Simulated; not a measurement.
# C6H15B (SMILES CCB(CC)CC): a chain of runs, part 3 of 3

### 4 C4H10B: a geometry optimisation at U-wB97X-V/def2-SVP (start density atoms) (run 8)

Input file in.yaml:

```yaml
crystal:
  periodic: [false, false, false]
  atoms:
    - symbol: C
      position_ang: [-0.873420, -2.126590, -1.404660]
    - symbol: C
      position_ang: [-0.260370, -0.749010, -1.624670]
    - symbol: B
      position_ang: [0.212770, 0.082420, -0.377120]
    - symbol: C
      position_ang: [0.623380, -0.617940, 0.969640]
    - symbol: C
      position_ang: [-0.592860, -0.600330, 1.911370]
    - symbol: H
      position_ang: [-0.232820, -2.760730, -0.787180]
    - symbol: H
      position_ang: [-1.839780, -2.054050, -0.898660]
    - symbol: H
      position_ang: [-1.042210, -2.653110, -2.347400]
    - symbol: H
      position_ang: [0.678100, -0.861380, -2.198260]
    - symbol: H
      position_ang: [-0.897730, -0.143500, -2.280320]
    - symbol: H
      position_ang: [1.450860, -0.094440, 1.459600]
    - symbol: H
      position_ang: [0.939100, -1.655440, 0.823090]
    - symbol: H
      position_ang: [-1.442310, -1.136870, 1.480690]
    - symbol: H
      position_ang: [-0.360230, -1.072380, 2.868830]
    - symbol: H
      position_ang: [-0.923660, 0.420670, 2.120310]
basis:
  gaussian: {orbitals: def2-SVP}
hamiltonian: {xc: {name: wB97X-V}}
relax: {}
magnetization: {spin_polarized: true, initial_magnetization: 1}
```

Launch:

```console
$ dft run in.yaml --threads 8 --pin off --max-ram 17400MiB --events-out events.jsonl --progress --plain --runs-dir runs
```

Output, cut to the lines that bear on the results:

```text
Warning: RAYON_NUM_THREADS=8 ignored (pool sized by the plan → 8); use --threads N
[...]
Functional definition: wB97X-V
  name "wB97X-V"
[...]
      + integral(e_c_pw_opposite_spin*poly(b97_u_opposite, cos0, cos1)) + vv10(b, c)
1377 factors; integrals over basis functions are off by at most 3.2e-4 eV
440 factors; integrals over basis functions are off by at most 3.2e-7 eV
[...]
Atom 10 at     1.447481     0.017487     1.533642 Å, force    -0.001487    -0.001091     0.000359 eV/Å
Atom 11 at     1.075643    -1.614661     0.931561 Å, force     0.001142    -0.000326    -0.001151 eV/Å
Atom 12 at    -1.384637    -1.251491     1.461565 Å, force     0.002361     0.000913     0.001163 eV/Å
Atom 13 at    -0.376536    -1.019499     2.906025 Å, force     0.000163    -0.000133    -0.000607 eV/Å
Atom 14 at    -1.020127     0.391697     2.038265 Å, force    -0.000323    -0.001028     0.000265 eV/Å
Dipole moment:    -0.041213    -0.220432     0.019948 e Å
```

Run time: 31 s. Hardware: 8 threads of Arm Neoverse V2, shared host; peak memory 0.57 GiB.

The path in brief:

```csv
step,energy from the first frame kept (eV),largest force (eV/Å)
1,0.0000,0.9370
2,-0.0669,0.3718
3,-0.0738,0.1511
4,-0.0750,0.0360
5,-0.0747,0.0686
6,-0.0754,0.0133
7,-0.0759,0.0264
8,-0.0760,0.0096
```

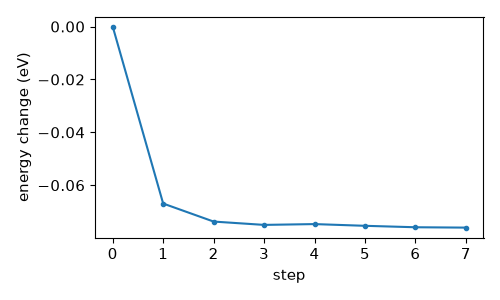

Energy along the run.

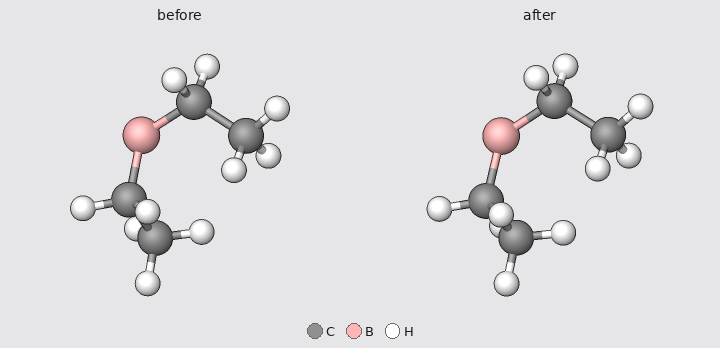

Before and after, at one scale.

After the run. Bond lengths: C1–C2 1.538 Å, C2–B3 1.564 Å, B3–C4 1.570 Å, C4–C5 1.545 Å, C1–H6 1.103 Å, C1–H7 1.103 Å, C1–H8 1.103 Å, C2–H9 1.114 Å, C2–H10 1.105 Å, C4–H11 1.104 Å, C4–H12 1.109 Å, C5–H13 1.103 Å, C5–H14 1.102 Å, C5–H15 1.103 Å. Some angles: C1–C2–B3 117.9°, C2–B3–C4 129.4°, B3–C4–C5 109.4°, C1–C2–H9 109.9°, C1–C2–H10 111.2°, B3–C2–H9 101.3°, B3–C2–H10 111.4°, C2–C1–H6 111.6°, C2–C1–H7 111.2°, C2–C1–H8 111.7°.

### 5 All runs side by side

```csv
run,level,partner,energy (Eh),dipole moment (D),wall time
1,wB97X-V/def2-SVP (start density atoms),base,-262.274820,0.09,30 s
2,U-wB97X-V/def2-SVP (start density atoms),cation,-261.936093,–,2.3 min
3,U-wB97X-V/def2-SVP (start density atoms),anion,-262.230199,–,3.1 min
4,U-wB97X-V/def2-SVP (start density atoms),fragment,-261.612562,0.80,2.4 min
5,U-wB97X-V/def2-SVP (start density atoms),fragment,-222.339716,0.55,89 s
6,U-wB97X-V/def2-SVP (start density atoms),fragment,-39.789164,0.00,1.4 s
7,U-wB97X-V/def2-SVP (start density atoms),fragment,-79.069372,0.30,4.5 s
8,U-wB97X-V/def2-SVP (start density atoms),fragment,-183.034444,1.08,31 s
```

### 6 Summary of results

This closing draws on all 3 parts.

```
                                                               quantity          value
                                        C4H10B: total energy at the end  -183.03444 Eh
                                                  C4H10B: dipole moment         1.08 D
                                                           C4H10B: ⟨S²⟩          0.751
 adiabatic electron affinity (to the doublet anion, no zero-point term)      -1.214 eV
adiabatic ionisation energy (to the doublet cation, no zero-point term)       9.217 eV
```

What this shows: The adiabatic electron affinity (to the doublet anion, no zero-point term) is −1.21 eV (−117 kJ/mol). A negative value puts this state of the anion above the relaxed parent: the electron is not bound at this level, and such a value depends on the basis. The adiabatic ionisation energy (to the doublet cation, no zero-point term) is 9.22 eV (889 kJ/mol). All runs together took 10 min, the longest 3.1 min.
